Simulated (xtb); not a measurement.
# CH6GeO2Si (SMILES O=[CH][GeH2][O][SiH3]) at GFN2-xTB

Aim: an optimisation with harmonic vibrations of CH6GeO2Si. 

The calculation is run with xtb 6.7.1.

16 further runs of the same task are left out: 16 set aside as unsound or not needed.

### Step 1. The molecule

CH6GeO2Si: 11 atoms, total charge 0, spin state singlet. SMILES: `O=[CH][GeH2][O][SiH3]`. The shape comes from GFN2-xTB, which is rough for such elements, and wasn't checked as a minimum. This is one conformer, not always the lowest. The run starts from this shape.

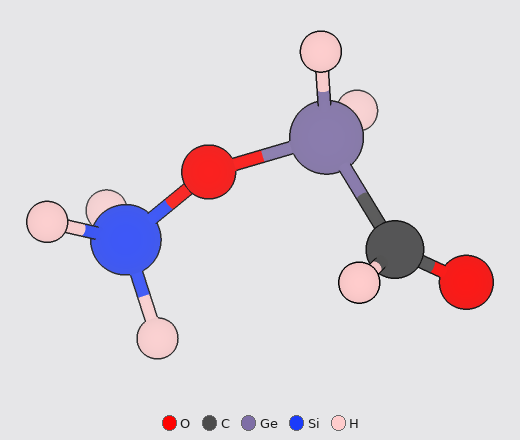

The structure, seen from a chosen angle (oxygen red, carbon dark grey, germanium purple, silicon blue, hydrogen pink).

### Step 2. An optimisation with harmonic vibrations at GFN2-xTB

Input file start.xyz:

```xyz
11
start
O     -2.39018000     1.49349000     1.32179000
C     -1.22478000     1.41622000     1.06760000
Ge    -0.09256000    -0.22457000     1.35361000
O      0.80312000    -0.39752000    -0.12731000
Si     0.84227000    -0.69390000    -1.72949000
H     -0.69010000     2.27130000     0.59928000
H      1.02743000    -0.07483000     2.35669000
H     -0.87891000    -1.49499000     1.58579000
H      0.58430000    -2.11854000    -1.93810000
H     -0.17866000     0.11785000    -2.39832000
H      2.19806000    -0.29451000    -2.09153000
```

On the command line:

```
$ xtb start.xyz --ohess vtight > xtb.out 2> xtb.err
```

Standard output:

```text
* xtb version 6.7.1
[...]
          :  # basis functions                  38          :
[...]
          :  # electrons                        30          :
[...]
          :  Hamiltonian                  GFN2-xTB          :
[...]
          :  net charge                          0          :
          :  unpaired electrons                  0          :
[...]
   *** convergence criteria satisfied after 14 iterations ***
[...]
   *** GEOMETRY OPTIMIZATION CONVERGED AFTER 11 ITERATIONS ***
[...]
   *** convergence criteria satisfied after 3 iterations ***
[...]
         ::                     SUMMARY                     ::
         :::::::::::::::::::::::::::::::::::::::::::::::::::::
         :: total energy             -17.016659767591 Eh    ::
         :: gradient norm              0.000098515265 Eh/a0 ::
         :: HOMO-LUMO gap              2.621100047269 eV    ::
         ::.................................................::
         :: SCC energy               -17.133628976862 Eh    ::
         :: -> isotropic ES            0.048384450643 Eh    ::
         :: -> anisotropic ES          0.001191757792 Eh    ::
         :: -> anisotropic XC          0.001004152924 Eh    ::
         :: -> dispersion             -0.006835980730 Eh    ::
         :: repulsion energy           0.116969209271 Eh    ::
         :: add. restraining           0.000000000000 Eh    ::
         :: total charge               0.000000000000 e     ::
         :::::::::::::::::::::::::::::::::::::::::::::::::::::
[...]
        15        2.0000           -0.3967027             -10.7948 (HOMO)
        16                         -0.3003789              -8.1737 (LUMO)
[...]
     #   Z          covCN         q      C6AA      α(0)
     1   8 O        0.859    -0.273    19.305     5.891
     2   6 C        2.654     0.161    24.516     8.101
     3  32 Ge       3.591     0.221   167.982    23.307
     4   8 O        1.551    -0.437    21.658     6.279
     5  14 Si       3.584     0.518    97.914    19.020
     6   1 H        0.921     0.046     2.377     2.411
     7   1 H        0.935     0.010     2.887     2.657
     8   1 H        0.935     0.014     2.821     2.626
     9   1 H        0.919    -0.086     5.085     3.527
    10   1 H        0.918    -0.093     5.338     3.614
    11   1 H        0.919    -0.079     4.894     3.460
[...]
molecular dipole:
                 x           y           z       tot (Debye)
 q only:        0.521      -0.276      -0.212
   full:        0.458      -0.050      -0.107       1.202
molecular quadrupole (traceless):
[...]
          | TOTAL ENERGY              -17.016659767596 Eh   |
          | TOTAL ENTHALPY            -16.948307511537 Eh   |
          | TOTAL FREE ENERGY         -16.993833770661 Eh   |
          | GRADIENT NORM               0.000098281801 Eh/α |
[...]
```

Standard error:

```text
normal termination of xtb
```

It took 0.4 s on 1 thread of Intel Xeon Platinum 8488C (Sapphire Rapids), shared host.

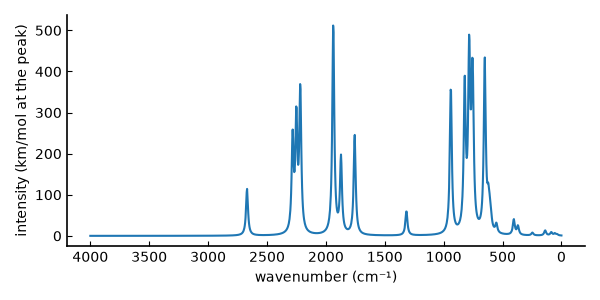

Harmonic infrared spectrum, unscaled, lines broadened by 10 cm⁻¹.

### Step 3. Summary of results

At GFN2-xTB:

| quantity | value |
| --- | --- |
| total energy at the end | -17.01666 Eh |
| dipole moment | 1.20 D |
| HOMO energy | -10.79 eV |
| LUMO energy | -8.17 eV |
| HOMO–LUMO gap | 2.62 eV |
| dispersion energy | -17.95 kJ/mol |
| mean polarisability (D4 model) | 80.9 bohr³ |
| lowest harmonic wavenumber | 20 cm⁻¹ |
| highest harmonic wavenumber | 2669 cm⁻¹ |
| zero-point energy | 152.7 kJ/mol |

At the final geometry: Bond lengths: O1–C2 1.195 Å, C2–Ge3 2.014 Å, Ge3–O4 1.739 Å, O4–Si5 1.629 Å, C2–H6 1.112 Å, Ge3–H7 1.511 Å, Ge3–H8 1.512 Å, Si5–H9 1.463 Å, Si5–H10 1.466 Å, Si5–H11 1.459 Å. Some angles: O1–C2–Ge3 124.9°, C2–Ge3–O4 104.4°, Ge3–O4–Si5 150.1°, O1–C2–H6 120.6°, Ge3–C2–H6 114.5°, C2–Ge3–H7 115.5°, C2–Ge3–H8 114.5°, O4–Ge3–H7 101.2°, O4–Ge3–H8 108.4°, O4–Si5–H9 108.2°. All 27 modes are real, though the softest (20 cm⁻¹) is within numerical noise. Mulliken charges run from -0.44 on O4 to +0.52 on Si5.
